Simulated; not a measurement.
**Geometry relaxation, with input and output: Sc₇VN₈ (part 1 of 3)**

- system: Sc₇VN₈ (16 atoms in the cell)
- method: DFT PBE, scalar-relativistic, plane waves, PAW, spin-polarised

The structure was built on a prototype by a generator; it need not be a known phase. Figures and captions count atoms from 1; the log counts them from 0 in places.

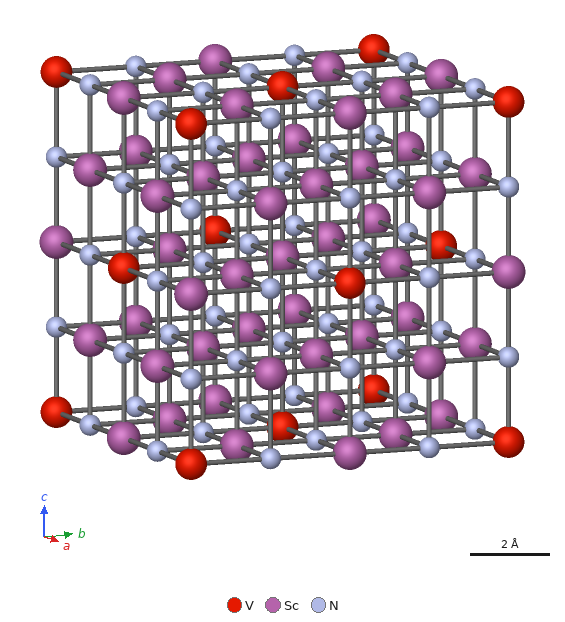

The starting structure (ball-and-stick view of the cell 4 times as large as that of the calculation, set on its symmetry axes, seen slightly off an axis). Near neighbours in the crystal (not all of them lie inside the picture): V has 6 N at 2.20 Å; Sc has 6 N at 2.20 Å; N has 6 Sc at 2.20 Å; N has 5 Sc at 2.20 Å and 1 V at 2.20 Å.

Input
```yaml
crystal:
  lattice:
    - [-4.401, 4.401, 0.0]
    - [-4.401, 0.0, 4.401]
    - [0.0, 4.401, 4.401]
  atoms:
    - { symbol: V, position: [0.0, 0.0, 0.0], spin: 0.97 }
    - { symbol: Sc, position: [0.5, 0.0, 0.0] }
    - { symbol: Sc, position: [0.0, 0.5, 0.0] }
    - { symbol: Sc, position: [0.0, 0.0, 0.5] }
    - { symbol: Sc, position: [0.5, 0.5, 0.0] }
    - { symbol: Sc, position: [0.5, 0.0, 0.5] }
    - { symbol: Sc, position: [0.0, 0.5, 0.5] }
    - { symbol: Sc, position: [0.5, 0.5, 0.5] }
    - { symbol: "N", position: [0.75, 0.75, 0.75] }
    - { symbol: "N", position: [0.25, 0.75, 0.75] }
    - { symbol: "N", position: [0.75, 0.25, 0.75] }
    - { symbol: "N", position: [0.75, 0.75, 0.25] }
    - { symbol: "N", position: [0.25, 0.25, 0.75] }
    - { symbol: "N", position: [0.25, 0.75, 0.25] }
    - { symbol: "N", position: [0.75, 0.25, 0.25] }
    - { symbol: "N", position: [0.25, 0.25, 0.25] }
basis:
  ecutwfc: 420
kpoints:
  mp_grid: { grid: [4, 4, 4] }
hamiltonian:
  xc: pbe
scf:
  occupations: { method: gaussian, width: 0.1 }
output:
  forces: true
  stress: true
  eigenvalues: true
  populations: true
magnetization:
  spin_polarized: true
relax:
  adjacent_minimum: "off"
  f_tol: 0.05
  max_steps: 80
  cell: { stress_tol: 0.5 }
```

Machine: 4 threads of Arm Neoverse V1, 24 GiB of memory available, shared host.

Run as:
```bash
dft run input.yaml --threads 4 --pin off --max-ram 10240MiB --backend cpu --events-out ev --progress --plain --runs-dir out
```

Log
```
Engine: dft, aarch64-unknown-linux-gnu
Pseudopotentials: kind: paw
Pseudopotential: V, paw, valence charge 13, recommended cutoff 420 eV (normal), V.paw
Pseudopotential: Sc, paw, valence charge 11, recommended cutoff 420 eV (normal), Sc.paw
Pseudopotential: N, paw, valence charge 5, recommended cutoff 420 eV (normal), N.paw
Functional definition: PBE
  parameter kappa = 0.804
  parameter beta = 0.06672455060314922
  exchange = pbe_x(kappa = kappa, mu = beta*pi^2/3)
  correlation = pbe_c(beta = beta)
Crystal: 16 atoms, lattice volume = 170.484 Å³
Basis set: ecut = 420 eV, 3383 PW (Γ), exchange–correlation on 90×90×90 points (8 copies of the dense FFT grid, shifted against one another)
Bands: 82, of which v1, the nominal top of the filled ones, is band 65 counted from 1 (64 counted from 0)
Symmetry: 48 space group operations
Space group: Fm-3m (ITA 225), of the structure as read, at distance tolerance 5.5e-5 Å
Magnetic group: BNS 225.116 (UNI 1618), of the structure as read, at distance tolerance 5.5e-5 Å
k-points: 8 of 64
Non-local potential: V, projectors of the file, l = 0: 3, l = 1: 2, l = 2: 3, l = 3: 1
Non-local potential: Sc, projectors of the file, l = 0: 3, l = 1: 2, l = 2: 3, l = 3: 1
Non-local potential: N, projectors of the file, l = 0: 2, l = 1: 2, l = 2: 1
PAW form: soft (Blöchl's): semilocal exchange-correlation on the pseudo side does not see the compensation charge
PAW one-centre angular grid: V, 590 points (default); XC on 64 Gauss nodes
PAW one-centre angular grid: Sc, 590 points (default); XC on 64 Gauss nodes
PAW one-centre angular grid: N, 110 points (default); XC on 64 Gauss nodes
Initial density: superposition of atomic densities (chi_scale 0.1, normalization cell, long waves kept (reshape's long-wave potential 0.01 eV rms))
Starting moments: Σ|m| = 0.97 μB on 1 of 16 sites
Initial wavefunctions: pseudopotential atomic-orbital guess
Functional: x = pbe(κ = 0.804, μ = 0.2195149727645171), c = pbe(β = 0.06672455060314922)
SCF iter   1: F=—  HF=-20965.957398 eV  |F-HF|=—  |Δ(HF+E_count)|=         —  Δρ=4.26e-2 (↑4.26e-2 ↓3.70e-2)  dr2=1.59e1  dr2_m=5.46e-2  M=0.794 μB ∫|m|=0.905 μB  β_m=0.30  ethr=3.10e-3  ⟨swp⟩=4.1  Hψ=3963  notcnv=0  defer=16
Mixer restart at iter 1: flushing history
preconditioner: auto → Resta (q_TF=auto, 2.608 Å⁻¹)  ε∞=3.9  [insulator: Δε(μ)=0.111 eV  Ē_g=17.253 eV  σ=0.100 eV  W_gap=0.51  n_scr=58 (ndim 8)  ℏωp=29.6 eV  f_vac=0.000  D(μ)=3.77/eV (n_scr^D=14)  ε∞_Penn≈3.9]
spin=Collinear: Resta preconditioning applied to the charge; magnetization (m = ρ↑ − ρ↓) channel mixes plain (no charge-response kernel on spin).
SCF iter   2: F=—  HF=-20963.164295 eV  |F-HF|=—  |Δ(HF+E_count)|=    2.79e0  Δρ=1.79e-2 (↑1.79e-2 ↓1.73e-2)  dr2=2.21e0  dr2_m=9.49e-3  M=0.816 μB ∫|m|=0.935 μB  β_m=0.37  ethr=3.10e-3  ⟨swp⟩=3.2  Hψ=2638  notcnv=0  defer=132
preconditioner: auto → Kerker (q_TF=auto, 2.608 Å⁻¹)  [metal: Δε(μ)=0.090 eV  Ē_g=16.983 eV  σ=0.100 eV  W_gap=0.48  n_scr=58 (ndim 8)  ℏωp=29.6 eV  f_vac=0.000  D(μ)=5.24/eV (n_scr^D=26)]
spin=Collinear: Kerker preconditioning applied to the charge; magnetization (m = ρ↑ − ρ↓) channel mixes plain (no charge-response kernel on spin).
SCF iter   3: F=—  HF=-20962.847362 eV  |F-HF|=—  |Δ(HF+E_count)|=   3.17e-1  Δρ=1.25e-2 (↑1.25e-2 ↓1.18e-2)  dr2=5.38e-1  dr2_m=4.48e-3  M=0.856 μB ∫|m|=0.977 μB  β_m=0.68  ethr=1.70e-3  ⟨swp⟩=2.2  Hψ=1909  notcnv=0  defer=143
SCF iter   4: F=—  HF=-20963.199484 eV  |F-HF|=—  |Δ(HF+E_count)|=   3.52e-1  Δρ=3.05e-3 (↑3.05e-3 ↓2.99e-3)  dr2=4.89e-2  dr2_m=3.27e-4  M=0.916 μB ∫|m|=1.035 μB  β_m=0.75  ethr=4.14e-4  ⟨swp⟩=2.9  Hψ=2600  notcnv=0  defer=140
SCF iter   5: F=—  HF=-20963.203056 eV  |F-HF|=—  |Δ(HF+E_count)|=         —  Δρ=4.74e-3 (↑4.74e-3 ↓3.14e-3)  dr2=2.42e-2  dr2_m=2.21e-2  M=1.124 μB ∫|m|=1.238 μB  β_m=0.75  ethr=3.76e-5  ⟨swp⟩=2.0  Hψ=2490  notcnv=0  defer=131
Mixer restart at iter 5: flushing history
SCF iter   6: F=—  HF=-20963.195920 eV  |F-HF|=—  |Δ(HF+E_count)|=   7.14e-3  Δρ=1.19e-3 (↑8.57e-4 ↓1.19e-3)  dr2=3.83e-3  dr2_m=1.66e-4  M=1.086 μB ∫|m|=1.215 μB  β_m=0.76  ethr=1.86e-5  ⟨swp⟩=2.0  Hψ=2465  notcnv=0  defer=131
SCF iter   7: F=—  HF=-20963.198954 eV  |F-HF|=—  |Δ(HF+E_count)|=   3.03e-3  Δρ=1.07e-3 (↑1.07e-3 ↓9.87e-4)  dr2=8.10e-4  dr2_m=1.48e-3  M=1.136 μB ∫|m|=1.264 μB  β_m=0.88  ethr=2.94e-6  ⟨swp⟩=2.0  Hψ=2476  notcnv=0  defer=131
SCF iter   8: F=—  HF=-20963.198970 eV  |F-HF|=—  |Δ(HF+E_count)|=   1.60e-5  Δρ=2.70e-4 (↑2.70e-4 ↓2.11e-4)  dr2=1.22e-4  dr2_m=6.87e-5  M=1.156 μB ∫|m|=1.287 μB  β_m=0.94  ethr=6.23e-7  ⟨swp⟩=2.0  Hψ=2237  notcnv=0  defer=131
SCF iter   9: F=—  HF=-20963.199064 eV  |F-HF|=—  |Δ(HF+E_count)|=   9.42e-5  Δρ=5.38e-4 (↑5.38e-4 ↓2.65e-4)  dr2=2.85e-4  dr2_m=2.22e-4  M=1.181 μB ∫|m|=1.311 μB  β_m=0.97  ethr=9.38e-8  ⟨swp⟩=2.0  Hψ=2314  notcnv=0  defer=131  recentre
SCF iter  10: F=—  HF=-20963.199054 eV  |F-HF|=—  |Δ(HF+E_count)|=   1.02e-5  Δρ=3.01e-4 (↑3.01e-4 ↓1.05e-4)  dr2=1.14e-4  dr2_m=5.82e-5  M=1.188 μB ∫|m|=1.319 μB  β_m=0.98  ethr=9.38e-8  ⟨swp⟩=2.0  Hψ=2236  notcnv=0  defer=131
SCF iter  11: F=—  HF=-20963.199041 eV  |F-HF|=—  |Δ(HF+E_count)|=   1.34e-5  Δρ=4.05e-5 (↑4.05e-5 ↓1.56e-5)  dr2=7.10e-6  dr2_m=4.27e-7  M=1.187 μB ∫|m|=1.318 μB  β_m=0.99  ethr=8.73e-8  ⟨swp⟩=2.0  Hψ=2359  notcnv=0  defer=131
SCF iter  12: F=—  HF=-20963.199016 eV  |F-HF|=—  |Δ(HF+E_count)|=   2.43e-5  Δρ=9.41e-6 (↑8.45e-6 ↓9.41e-6)  dr2=5.20e-7  dr2_m=2.97e-9  M=1.189 μB ∫|m|=1.320 μB  β_m=0.86  ethr=5.46e-9  ⟨swp⟩=2.0  Hψ=2191  notcnv=0  defer=131
SCF iter  13: F=—  HF=-20963.199016 eV  |F-HF|=—  |Δ(HF+E_count)|=   2.65e-8  Δρ=7.56e-6 (↑7.56e-6 ↓3.53e-6)  dr2=6.57e-8  dr2_m=4.10e-8  M=1.189 μB ∫|m|=1.320 μB  β_m=0.84  ethr=4.00e-10  ⟨swp⟩=2.0  Hψ=2366  notcnv=0  defer=131
SCF iter  14: F=—  HF=-20963.199016 eV  |F-HF|=—  |Δ(HF+E_count)|=   6.38e-9  Δρ=2.76e-6 (↑2.76e-6 ↓1.06e-6)  dr2=1.40e-8  dr2_m=5.08e-9  M=1.189 μB ∫|m|=1.320 μB  β_m=0.92  ethr=5.05e-11  ⟨swp⟩=2.0  Hψ=2359  notcnv=0  defer=131
SCF iter  15: F=-20963.199016 eV  HF=-20963.199016 eV  |F-HF|=2.08e-8  |Δ(HF+E_count)|=  2.91e-11  Δρ=2.27e-6 (↑2.27e-6 ↓5.38e-7)  dr2=2.21e-8  dr2_m=1.38e-9  M=1.189 μB ∫|m|=1.320 μB  ethr=1.08e-11  ⟨swp⟩=8.9  Hψ=4106  notcnv=0
SCF 1 converged in 15 iterations: F = -20963.199016 eV  dr2 = 2.21e-8
  greatest PAW one-centre occupation: 1.000 electrons in one spin orbital (limit 2), on the V atom at site 0 (counted from 0), in its partial waves of l = 0
relax step   1: F+E_penalty+E_count = -20963.19901635 eV  Δ(F+E_penalty+E_count) = +0.000e0 eV  max|allowed force component| = 9.810e-1 eV/Å  Δτ_max = 0.0000 Å  P = +8.786 GPa  Ω = 170.484 Å³  (15 SCF iters, dr2 threshold 1.00e-7 eV, accepted)
Crystal: 16 atoms, lattice volume = 177.012 Å³
Basis set: ecut = 420 eV, 3479 PW (Γ), exchange–correlation on 90×90×90 points (8 copies of the dense FFT grid, shifted against one another)
Initial density: handed on by an earlier stage of this run
Starting moments: Σ|m| = 0.97 μB on 1 of 16 sites; this step starts from the density that it was given
Initial wavefunctions: those handed on with the density
iter 1 solved again at ethr=5.78e-5 eV; its pass at ethr=3.10e-3 eV (dr2=7.51e-2 eV) is discarded
SCF iter   1: F=—  HF=-20963.517597 eV  |F-HF|=—  |Δ(HF+E_count)|=         —  Δρ=3.16e-3 (↑3.16e-3 ↓3.12e-3)  dr2=7.55e-2  dr2_m=3.04e-3  M=1.090 μB ∫|m|=1.247 μB  β_m=0.65  ethr=5.78e-5  ⟨swp⟩=1.1  Hψ=6218  notcnv=0
preconditioner: auto → Kerker (q_TF=auto, 2.500 Å⁻¹)  [metal: Δε(μ)=0.030 eV  Ē_g=16.778 eV  σ=0.100 eV  W_gap=0.17  n_scr=58 (ndim 8)  ℏωp=29.0 eV  f_vac=0.000  D(μ)=6.82/eV (n_scr^D=58)]
spin=Collinear: Kerker preconditioning applied to the charge; magnetization (m = ρ↑ − ρ↓) channel mixes plain (no charge-response kernel on spin).
SCF iter   2: F=—  HF=-20963.504770 eV  |F-HF|=—  |Δ(HF+E_count)|=   1.28e-2  Δρ=1.33e-3 (↑1.30e-3 ↓1.33e-3)  dr2=1.93e-2  dr2_m=2.44e-4  M=1.102 μB ∫|m|=1.250 μB  β_m=0.48  ethr=5.78e-5  ⟨swp⟩=2.0  Hψ=1843  notcnv=0
SCF iter   3: F=—  HF=-20963.502482 eV  |F-HF|=—  |Δ(HF+E_count)|=   2.29e-3  Δρ=9.35e-4 (↑9.35e-4 ↓8.94e-4)  dr2=6.45e-3  dr2_m=7.35e-4  M=1.073 μB ∫|m|=1.224 μB  β_m=0.69  ethr=1.49e-5  ⟨swp⟩=2.0  Hψ=1603  notcnv=0
SCF iter   4: F=—  HF=-20963.501332 eV  |F-HF|=—  |Δ(HF+E_count)|=   1.15e-3  Δρ=5.98e-4 (↑5.98e-4 ↓3.41e-4)  dr2=2.55e-4  dr2_m=3.09e-4  M=1.031 μB ∫|m|=1.180 μB  β_m=0.84  ethr=4.96e-6  ⟨swp⟩=2.0  Hψ=1830  notcnv=0
SCF iter   5: F=—  HF=-20963.502210 eV  |F-HF|=—  |Δ(HF+E_count)|=   8.78e-4  Δρ=5.20e-4 (↑5.20e-4 ↓2.51e-4)  dr2=6.17e-4  dr2_m=2.05e-4  M=1.003 μB ∫|m|=1.152 μB  β_m=0.84  ethr=1.96e-7  ⟨swp⟩=2.0  Hψ=2366  notcnv=0
SCF iter   6: F=—  HF=-20963.502265 eV  |F-HF|=—  |Δ(HF+E_count)|=   5.52e-5  Δρ=1.83e-4 (↑1.83e-4 ↓1.29e-4)  dr2=2.50e-4  dr2_m=1.14e-5  M=0.994 μB ∫|m|=1.141 μB  β_m=0.92  ethr=1.96e-7  ⟨swp⟩=2.0  Hψ=2366  notcnv=0
SCF iter   7: F=—  HF=-20963.502132 eV  |F-HF|=—  |Δ(HF+E_count)|=   1.34e-4  Δρ=8.77e-5 (↑8.77e-5 ↓7.58e-5)  dr2=4.95e-5  dr2_m=3.45e-7  M=0.992 μB ∫|m|=1.139 μB  β_m=0.90  ethr=1.92e-7  ⟨swp⟩=2.0  Hψ=1995  notcnv=0
SCF iter   8: F=—  HF=-20963.502201 eV  |F-HF|=—  |Δ(HF+E_count)|=   6.98e-5  Δρ=2.26e-5 (↑2.01e-5 ↓2.26e-5)  dr2=4.64e-6  dr2_m=1.43e-8  M=0.996 μB ∫|m|=1.143 μB  β_m=0.95  ethr=3.81e-8  ⟨swp⟩=2.0  Hψ=2379  notcnv=0
SCF iter   9: F=—  HF=-20963.502210 eV  |F-HF|=—  |Δ(HF+E_count)|=   8.26e-6  Δρ=1.63e-5 (↑1.63e-5 ↓5.75e-6)  dr2=1.20e-6  dr2_m=7.24e-8  M=0.997 μB ∫|m|=1.143 μB  β_m=0.98  ethr=3.57e-9  ⟨swp⟩=2.0  Hψ=2365  notcnv=0
iter 10 did not close the SCF: its close was put off for a magnetic moment that had not settled (scf_convergence_deferred on its scf_iter line)
SCF iter  10: F=-20963.502210 eV  HF=-20963.502210 eV  |F-HF|=4.08e-7  |Δ(HF+E_count)|=   7.83e-7  Δρ=1.07e-5 (↑1.07e-5 ↓2.77e-6)  dr2=4.29e-7  dr2_m=2.96e-8  M=0.997 μB ∫|m|=1.144 μB  β_m=0.97  ethr=9.22e-10  ⟨swp⟩=4.6  Hψ=4881  notcnv=0
SCF iter  11: F=-20963.502210 eV  HF=-20963.502210 eV  |F-HF|=5.35e-7  |Δ(HF+E_count)|=   1.06e-8  Δρ=1.04e-5 (↑1.04e-5 ↓3.67e-6)  dr2=5.70e-7  dr2_m=2.21e-8  M=0.997 μB ∫|m|=1.144 μB  ethr=3.30e-10  ⟨swp⟩=1.1  Hψ=3648  notcnv=0
SCF 2 converged in 11 iterations: F = -20963.502210 eV  dr2 = 5.70e-7
relax step   2: F+E_penalty+E_count = -20963.50220980 eV  Δ(F+E_penalty+E_count) = -3.032e-1 eV  max|allowed force component| = 1.982e-1 eV/Å  Δτ_max = 0.0452 Å  P = -0.400 GPa  Ω = 177.012 Å³  energy of the carried Pulay correction = -1.815e-2 eV  (11 SCF iters, dr2 threshold 1.60e-6 eV, accepted)
Crystal: 16 atoms, lattice volume = 176.709 Å³
iter 1 solved again at ethr=2.74e-6 eV; its pass at ethr=3.10e-3 eV (dr2=3.56e-3 eV) is discarded
```

The PBE cell relaxation behind this (16 atoms in its input) needed 35 s (wall time) on 4 threads of Arm Neoverse V1. The machine was shared with other jobs. The program was a development build.
